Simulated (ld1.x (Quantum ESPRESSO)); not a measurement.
# Sulfur: generating and testing a TM potential

Aim: build the potential from the settings below, then test how well it stands in for the atom: other configurations, scattering, ghost states and the plane-wave cutoff that it needs.

Method: ld1.x (Quantum ESPRESSO) 7.5, PBE, scalar-relativistic.

### Step 1. Starting point

Typed settings, in words:

```json
{
 "element": "sulfur (S, Z = 16)",
 "type": "norm-conserving Troullier–Martins (Kleinman–Bylander form)",
 "frozen core": "[Ne]",
 "valence charge": "6",
 "reference configuration": "3s2 3p4",
 "partial waves": "3p (bound): rc 1.05 bohr; 3d channel at 0.45 Ry: rc 1.45 bohr; 3s (bound): rc 1.55 bohr",
 "local potential": "the s channel",
 "core correction": "a·sin(br)/r model core inside 0.65 bohr"
}
```

### Step 2. Generation

File S.in:

```
 &input
   title='S', zed=16., rel=1, dft='PBE', iswitch=3,
   config='[Ne] 3s2 3p4 3d-2',
   nld=3, rlderiv=1.70, eminld=-3.0, emaxld=5.0, deld=0.02
 /
 &inputp
   pseudotype=2, tm=.true., lloc=0,
   nlcc=.true., rcore=0.65,
   file_pseudopw='S.UPF', file_wfcaegen='ae.wfc', file_wfcncgen='nc.wfc', file_beta='beta', file_chi='chi'
 /
3
3P  2  1   4.00   0.00  1.05  1.05  0.0
3D  3  2  -2.00   0.45  1.45  1.45  0.0
3S  1  0   2.00   0.00  1.55  1.55  0.0
 &test
   configts(1)='3s2 3p4'
 /
```

Command:

```console
$ ld1.x < S.in > S.out
```

Output in S.out (without the banner and most projector matrices):

```text
     Program LD1 v.7.5
     --------------------------- All-electron run ----------------------------

     S
     scalar relativistic calculation

     atomic number is 16.00
     dft =PBE   lsd =0 sic =0 latt =0  beta=0.20 tr2=1.0E-14
     Exchange-correlation= PBE
                           (   1   4   3   4   0   0   0)
     mesh =1151 r(mesh) =  99.72449 a.u. xmin = -7.00 dx = 0.01250
     1 Ry =  13.60569312 eV, c = 137.03599908

     n l     nl                  e(Ry)          e(Ha)          e(eV)
     1 0     1S 1( 2.00)      -176.8331       -88.4165     -2405.9365
     2 0     2S 1( 2.00)       -15.5603        -7.7802      -211.7088
     2 1     2P 1( 6.00)       -11.5030        -5.7515      -156.5061
     3 0     3S 1( 2.00)        -1.2683        -0.6342       -17.2564
     3 1     3P 1( 4.00)        -0.5151        -0.2576        -7.0088

     final scf error:  6.2E-15 reached in  25 iterations

     Etot =    -798.093270 Ry,    -399.046635 Ha,  -10858.612115 eV

     Ekin =     801.127734 Ry,     400.563867 Ha,   10899.898095 eV
     Encl =   -1902.852675 Ry,    -951.426337 Ha,  -25889.629551 eV
     Eh   =     354.564312 Ry,     177.282156 Ha,    4824.093217 eV
     Exc  =     -50.932640 Ry,     -25.466320 Ha,    -692.973876 eV

     normalization and overlap integrals

     s(1S/1S) =  1.000000  <r> =   0.0969  <r2> =    0.0126  r(max) =   0.0633
     s(2S/2S) =  1.000000  <r> =   0.4790  <r2> =    0.2731  r(max) =   0.3877
     s(2P/2P) =  1.000000  <r> =   0.4425  <r2> =    0.2449  r(max) =   0.3254
     s(3S/3S) =  1.000000  <r> =   1.6944  <r2> =    3.3424  r(max) =   1.4048
     s(3P/3P) =  1.000000  <r> =   2.0716  <r2> =    5.1763  r(max) =   1.6119

     ------------------------ End of All-electron run ------------------------

     --------------------- Generating NC pseudopotential ---------------------

      Generating local pot.: lloc=0, matching radius rcloc =   1.5500

      Computing core charge for nlcc:

       r > 0.66 : true rho core
       r < 0.66 : rho core = a sin(br)/r    a=  19.22  b=   3.91

      Integrated core pseudo-charge :   4.67

      Wfc   3P  rcut= 1.054  Using Troullier-Martins method

      Wfc   3D  rcut= 1.459  Using Troullier-Martins method

     ------------------- End of pseudopotential generation -------------------

     [... the all-electron block is printed once more ...]


     Computing logarithmic derivative in   1.70520
     Computing logarithmic derivative in   1.70520
     Computing the partial wave expansion
       no projector for channel:   0
     R is outside the sphere for l=    1 j= 0.00
     R is outside the sphere for l=    2 j= 0.00

     ---------------------- Testing the pseudopotential ----------------------

     S
     scalar relativistic calculation

     atomic number is 16.00   valence charge is  6.00
     dft =PBE   lsd =0 sic =0 latt =0  beta=0.20 tr2=1.0E-14
     mesh =1151 r(mesh) =  99.72449 xmin = -7.00 dx = 0.01250

     n l     nl             e AE (Ry)        e PS (Ry)    De AE-PS (Ry)
     1 0     3S   1( 2.00)       -1.26832       -1.26833        0.00001
     2 1     3P   1( 4.00)       -0.51514       -0.51511       -0.00003

     eps = 2.0E-15  iter =  4

     Etot =    -798.093270 Ry,    -399.046635 Ha,  -10858.612115 eV
     Etotps =   -30.207080 Ry,     -15.103540 Ha,    -410.988257 eV

     Ekin =       7.882345 Ry,       3.941172 Ha,     107.244761 eV
     Encl =     -38.652196 Ry,     -19.326098 Ha,    -525.889913 eV
     Ehrt =      16.788326 Ry,       8.394163 Ha,     228.416808 eV
     Ecxc =     -14.599855 Ry,      -7.299927 Ha,    -198.641146 eV
     (Ecc =      -9.918970 Ry,      -4.959485 Ha,    -134.954459 eV)
     Epseu=      -1.625699 Ry,      -0.812850 Ha,     -22.118767 eV

     ---------------------- End of pseudopotential test ----------------------
```

It took 1 s on 1 thread of Neoverse-V1, shared host. This counts the later configuration tests of the new file too.

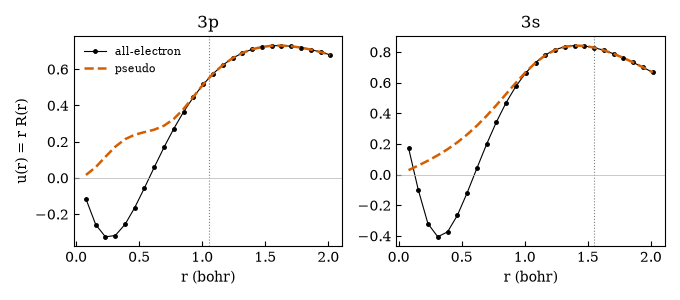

Bound waves of the atom and their pseudo partners (3p, 3s), with the matching radii dotted. The curves join 26 sampled radii.

### Step 3. Transferability test

File S.test.in:

```
 &input
   title='S', zed=16., rel=1, dft='PBE', iswitch=2,
   config='[Ne] 3s2 3p4 3d-2'
 /
 &test
   file_pseudo='S.UPF', nconf=8,
   configts(1)='3s2 3p4',
   configts(2)='3s2 3p3',
   configts(3)='3s2 3p2',
   configts(4)='3s2 3p1',
   configts(5)='3s2 3p3.5',
   configts(6)='3s0 3p6',
   configts(7)='3s1 3p5',
   configts(8)='3s1 3p4'
 /
```

Command:

```console
$ ld1.x < S.test.in > S.test.out
```

S.test.out, the pseudopotential blocks:

```text
     ---------------------- Testing the pseudopotential ----------------------

     S
     scalar relativistic calculation

     atomic number is 16.00   valence charge is  6.00
     dft =PBE   lsd =0 sic =0 latt =0  beta=0.20 tr2=1.0E-14
     mesh =1151 r(mesh) =  99.72449 xmin = -7.00 dx = 0.01250

     n l     nl             e AE (Ry)        e PS (Ry)    De AE-PS (Ry)
     1 0     3S   1( 2.00)       -1.26832       -1.26833        0.00001
     2 1     3P   1( 4.00)       -0.51514       -0.51511       -0.00003

     eps = 9.0E-16  iter =  4

     Etot =    -798.093271 Ry,    -399.046635 Ha,  -10858.612127 eV
     Etotps =   -30.207079 Ry,     -15.103540 Ha,    -410.988253 eV

     Ekin =       7.882345 Ry,       3.941172 Ha,     107.244767 eV
     Encl =     -38.652196 Ry,     -19.326098 Ha,    -525.889914 eV
     Ehrt =      16.788326 Ry,       8.394163 Ha,     228.416810 eV
     Ecxc =     -14.599855 Ry,      -7.299927 Ha,    -198.641146 eV
     (Ecc =      -9.918970 Ry,      -4.959485 Ha,    -134.954459 eV)
     Epseu=      -1.625699 Ry,      -0.812850 Ha,     -22.118768 eV

     ---------------------- End of pseudopotential test ----------------------

     ---------------------- Testing the pseudopotential ----------------------

     S
     [...]
     n l     nl             e AE (Ry)        e PS (Ry)    De AE-PS (Ry)
     1 0     3S   1( 2.00)       -2.03078       -2.02967       -0.00111
     2 1     3P   1( 3.00)       -1.23448       -1.23360       -0.00087

     eps = 4.4E-15  iter = 13

     Etot =    -797.228269 Ry,    -398.614134 Ha,  -10846.843171 eV
     Etotps =   -29.342396 Ry,     -14.671198 Ha,    -399.223632 eV
     dEtot_ae =       0.865002 Ry
     dEtot_ps =       0.864684 Ry,   Delta E=       0.000319 Ry

     [...]
     ---------------------- End of pseudopotential test ----------------------

     ---------------------- Testing the pseudopotential ----------------------

     S
     [...]
     n l     nl             e AE (Ry)        e PS (Ry)    De AE-PS (Ry)
     1 0     3S   1( 2.00)       -2.89551       -2.89231       -0.00320
     2 1     3P   1( 2.00)       -2.05644       -2.05392       -0.00252

     eps = 8.1E-15  iter =  9

     Etot =    -795.590456 Ry,    -397.795228 Ha,  -10824.559602 eV
     Etotps =   -27.706118 Ry,     -13.853059 Ha,    -376.960939 eV
     dEtot_ae =       2.502814 Ry
     dEtot_ps =       2.500961 Ry,   Delta E=       0.001853 Ry

     [...]
     ---------------------- End of pseudopotential test ----------------------

     ---------------------- Testing the pseudopotential ----------------------

     S
     [...]
     n l     nl             e AE (Ry)        e PS (Ry)    De AE-PS (Ry)
     1 0     3S   1( 2.00)       -3.83970       -3.83405       -0.00565  !
     2 1     3P   1( 1.00)       -2.96012       -2.95595       -0.00417

     eps = 6.5E-16  iter =  9

     Etot =    -793.088429 Ry,    -396.544214 Ha,  -10790.517782 eV
     Etotps =   -25.207349 Ry,     -12.603675 Ha,    -342.963459 eV
     dEtot_ae =       5.004842 Ry
     dEtot_ps =       4.999730 Ry,   Delta E=       0.005112 Ry

     [...]
     ---------------------- End of pseudopotential test ----------------------

     ---------------------- Testing the pseudopotential ----------------------

     S
     [...]
     n l     nl             e AE (Ry)        e PS (Ry)    De AE-PS (Ry)
     1 0     3S   1( 2.00)       -1.63479       -1.63437       -0.00042
     2 1     3P   1( 3.50)       -0.86020       -0.85986       -0.00034

     eps = 1.7E-15  iter = 11

     Etot =    -797.750778 Ry,    -398.875389 Ha,  -10853.952278 eV
     Etotps =   -29.864647 Ry,     -14.932323 Ha,    -406.329220 eV
     dEtot_ae =       0.342493 Ry
     dEtot_ps =       0.342433 Ry,   Delta E=       0.000060 Ry

     [...]
     ---------------------- End of pseudopotential test ----------------------

     ---------------------- Testing the pseudopotential ----------------------

     S
     [...]
     n l     nl             e AE (Ry)        e PS (Ry)    De AE-PS (Ry)
     1 0     3S   1( 0.00)       -1.36416       -1.36344       -0.00072
     2 1     3P   1( 6.00)       -0.59357       -0.59310       -0.00047

     eps = 9.1E-15  iter = 19

     Etot =    -796.568914 Ry,    -398.284457 Ha,  -10837.872201 eV
     Etotps =   -28.682917 Ry,     -14.341459 Ha,    -390.250970 eV
     dEtot_ae =       1.524356 Ry
     dEtot_ps =       1.524162 Ry,   Delta E=       0.000194 Ry

     [...]
     ---------------------- End of pseudopotential test ----------------------

     ---------------------- Testing the pseudopotential ----------------------

     S
     [...]
     n l     nl             e AE (Ry)        e PS (Ry)    De AE-PS (Ry)
     1 0     3S   1( 1.00)       -1.31802       -1.31767       -0.00034
     2 1     3P   1( 5.00)       -0.55568       -0.55544       -0.00024

     eps = 5.8E-15  iter = 11

     Etot =    -797.335435 Ry,    -398.667718 Ha,  -10848.301246 eV
     Etotps =   -29.449268 Ry,     -14.724634 Ha,    -400.677707 eV
     dEtot_ae =       0.757836 Ry
     dEtot_ps =       0.757811 Ry,   Delta E=       0.000025 Ry

     [...]
     ---------------------- End of pseudopotential test ----------------------

     ---------------------- Testing the pseudopotential ----------------------

     S
     [...]
     n l     nl             e AE (Ry)        e PS (Ry)    De AE-PS (Ry)
     1 0     3S   1( 1.00)       -2.07941       -2.07777       -0.00164
     2 1     3P   1( 4.00)       -1.27665       -1.27541       -0.00124

     eps = 5.2E-15  iter = 14

     Etot =    -796.428698 Ry,    -398.214349 Ha,  -10835.964466 eV
     Etotps =   -28.543134 Ry,     -14.271567 Ha,    -388.349117 eV
     dEtot_ae =       1.664572 Ry
     dEtot_ps =       1.663946 Ry,   Delta E=       0.000627 Ry

     [...]
     ---------------------- End of pseudopotential test ----------------------
```

Excitation and ionisation energies from 3s2 3p4, with the error of the potential.

| valence configuration | charge | ΔE all-electron (eV) | error AE − PS (meV) |
| --- | --- | --- | --- |
| 3s2 3p3 | +1 | 11.769 | +4.3 |
| 3s2 3p2 | +2 | 34.053 | +25 |
| 3s2 3p1 | +3 | 68.094 | +70 |
| 3s2 3p3.5 | +0.5 | 4.660 | +0.8 |
| 3s0 3p6 | 0 | 20.740 | +2.6 |
| 3s1 3p5 | 0 | 10.311 | +0.3 |
| 3s1 3p4 | +1 | 22.648 | +8.5 |

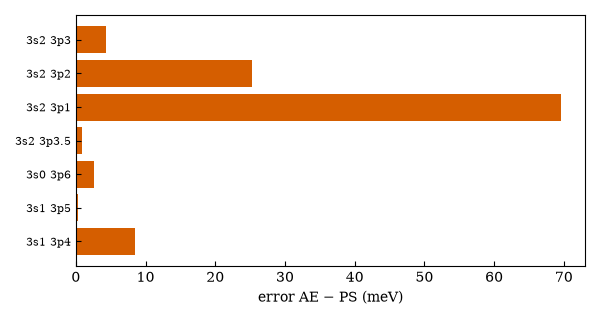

Error of the potential in each test configuration.

### Step 4. Scattering by logarithmic derivatives

Taken from the files of the generation run. The phase is arctan(r·u′/u) with u = r·R, unwrapped, with energies in Ry. A pole is an energy at which the radial function vanishes at the test radius. The pseudo phase is shifted by a multiple of π to meet the all-electron one at the reference energy. Levels narrower than the energy grid can be missing from the poles. The last column is the largest difference on the grid between −1 and +1 Ry.

```tsv
channel	radius (bohr)	reference (Ry)	poles AE	poles PS	window around the reference with phases within 0.05 rad (Ry)	largest difference near zero (rad)
s	1.71	-1.27	2.24	2.08	the whole range	0.006
p	1.71	-0.52	3.42	3.09	below 4.5	0.008
d	1.71	0.45	4.28	4.39	the whole range	0.001
```

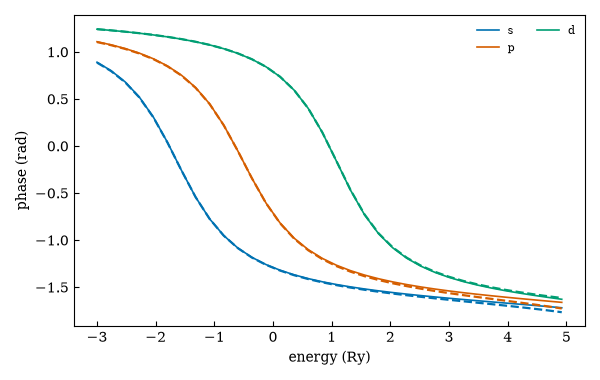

Phases by channel: all-electron solid, pseudo dashed.

### Step 5. Plane-wave convergence, by spherical Bessel functions

This step uses the generator's waves and projectors in a separate script. Basis: spherical Bessel functions vanishing at 20 bohr, q² up to the cutoff; potential fixed at the reference.

All-electron valence levels (Ry): 3p -0.5151, 3s -1.2683. The lowest levels of each channel (Ry) by cutoff; the last column sums, over occupied levels, occupation times the distance from the level at 400 Ry. A positive value at high cutoff is not a bound level.

```
cutoff (Ry)     p #1    d #1     s #1    f #1  Σ f·Δε (mRy)
          8  -0.4351  0.0706  -1.1347  0.1174         587.0
         15  -0.4404  0.0705  -1.2365  0.1174         362.3
         21  -0.4430  0.0704  -1.2612  0.1174         302.9
         35  -0.4446  0.0703  -1.2634  0.1174         291.7
         45  -0.4506  0.0703  -1.2663  0.1174         261.9
         60  -0.4682  0.0702  -1.2681  0.1174         188.0
         80  -0.4982  0.0702  -1.2682  0.1174          68.1
        110  -0.5141  0.0702  -1.2683  0.1174           3.9
        140  -0.5148  0.0702  -1.2683  0.1174           1.1
        160  -0.5149  0.0702  -1.2684  0.1174           0.9
        200  -0.5149  0.0702  -1.2684  0.1174           0.8
        400  -0.5151  0.0702  -1.2684  0.1174           0.0
```

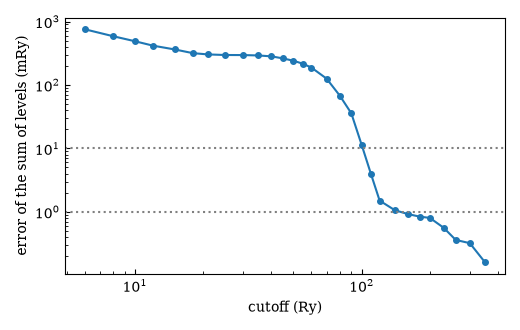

Occupation-weighted error of the valence levels against the cutoff; the dotted lines mark 10 and 1 mRy.

The sum stays within 10 mRy from 110 Ry and within 1 mRy from 160 Ry. The sum leaves out empty levels, which can need more. Ghost test: no level below the all-electron spectrum of its channel (p, d, s, f tested).

### Step 6. Outcome

| quantity | value |
| --- | --- |
| cutoffs for 10 and 1 mRy, occupied levels | 110 Ry and 160 Ry |
| bound ghosts | none found |
| largest test error (AE − PS) | +70 meV, for 3s2 3p1 |
| largest phase difference near zero energy, channels read | 0.008 rad |

What this shows: By total energies transferability is fair: the largest error is 70 meV on 68.1 eV, for 3s2 3p1. That test lies far up in energy; among those under 40 eV, nearer to bonding, the largest error is 25 meV. By its cutoff, 110 Ry for the looser tolerance, it is hard. The slowest occupied level is 3p: taken alone it needs 110 Ry to come within 1 mRy, against 50 Ry for 3s. It is free of bound ghosts as far as tested. Near zero energy the phases of the channels with partial waves agree within 0.008 rad.
